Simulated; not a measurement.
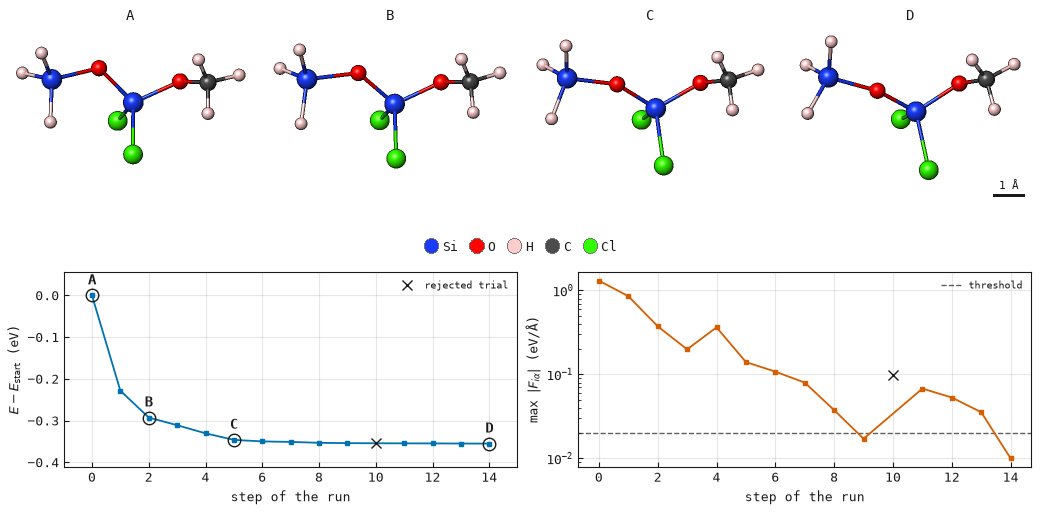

Frames of a relaxation of CH₆Cl₂O₂Si₂, marked on the history of the run. A ball-and-stick model, seen from a free direction.

The run prepares the start of a later molecular dynamics calculation, from a guessed geometry.

The calculation used RKS LDA/6-31G.

The input:
```yaml
crystal:
  periodic: [false, false, false]
  atoms:
    - { symbol: Si, position_ang: [0.0, 0.0, 0.0] }
    - { symbol: O, position_ang: [0.0, 0.0, 1.68] }
    - { symbol: Si, position_ang: [-1.3147, -0.4067, 2.6436] }
    - { symbol: H, position_ang: [-2.239, -1.2403, 1.8804] }
    - { symbol: H, position_ang: [-0.8506, -1.1432, 3.8157] }
    - { symbol: H, position_ang: [-1.9987, 0.8095, 3.0733] }
    - { symbol: O, position_ang: [1.5842, 0.0, -0.5594] }
    - { symbol: C, position_ang: [2.3503, -1.1632, -0.836] }
    - { symbol: H, position_ang: [1.7187, -1.9052, -1.3675] }
    - { symbol: H, position_ang: [3.2179, -0.8926, -1.4733] }
    - { symbol: H, position_ang: [2.7141, -1.6023, 0.1163] }
    - { symbol: Cl, position_ang: [-1.0032, 1.7381, -0.7093] }
    - { symbol: Cl, position_ang: [-1.0032, -1.7381, -0.7093] }
basis:
  gaussian: { orbitals: "6-31G" }
hamiltonian:
  xc: lda
relax:
  f_tol: 0.02
  max_steps: 40
output:
  orbitals: {}
```

Command:
```bash
dft run input.yaml --threads 2 --pin off --max-ram 3072MiB --backend cpu --events-out ev --progress --plain --runs-dir out
```

What happens along the run?

Over 13 accepted moves (14 points after the start) the energy falls by 0.355 eV. Largest force component: 1.3 eV/Å at the start, 0.01 eV/Å at the end. The line search rejected the trial step at point 10 of the run, counted from 0. The forces were under the threshold at step 9 (counted from 0), but the run went on from there. The largest move after the best rigid fit is that of H4, 0.86 Å. Largest moves by element: H 0.86 Å, Cl 0.83 Å, O 0.77 Å, Si 0.31 Å, C 0.12 Å. Near-neighbour distances that change, for instance: Si1–Si3 2.980 → 3.311 Å, Si3–H4 1.460 → 1.513 Å, O2–Si3 1.680 → 1.714 Å, Si1–O2 1.680 → 1.647 Å. Among the angles between lasting bonds that change: Si1–O2–Si3 125.0° → 160.2°, O2–Si1–O7 109.4° → 114.4°, O7–Si1–Cl12 109.5° → 105.5°. Among other motions, groups turn about O2–Si3 by about 55°, Si1–O2 by about 50°. From step 0 to 2: H4 moves most (0.31 Å), energy −0.292 eV. From step 2 to 5: Cl13 moves most (0.40 Å), energy −0.053 eV. From step 5 to 14: Cl13 moves most (0.28 Å), energy −0.009 eV.

| step | E − E(0), eV | largest force component, eV/Å | note |
| --- | --- | --- | --- |
| 0 | 0.0000 | 1.3104 |  |
| 1 | -0.2282 | 0.8566 |  |
| 2 | -0.2925 | 0.3748 |  |
| 3 | -0.3108 | 0.1992 |  |
| 4 | -0.3303 | 0.3641 |  |
| 5 | -0.3460 | 0.1405 |  |
| 6 | -0.3497 | 0.1081 |  |
| 7 | -0.3509 | 0.0800 |  |
| 8 | -0.3530 | 0.0376 |  |
| 9 | -0.3538 | 0.0172 |  |
| 10 | -0.3534 | 0.0995 | rejected |
| 11 | -0.3543 | 0.0679 |  |
| 12 | -0.3544 | 0.0532 |  |
| 13 | -0.3548 | 0.0355 |  |
| 14 | -0.3550 | 0.0100 |  |

Limits of the set-up: the basis has no polarisation functions, which atoms past neon need.

The LDA/6-31G relaxation behind this (13 atoms in its input) took 50 s of wall time on 2 threads of Arm Neoverse V1, with a peak memory of 0.16 GiB. The host was shared, so the time is rough. The program was a development build.
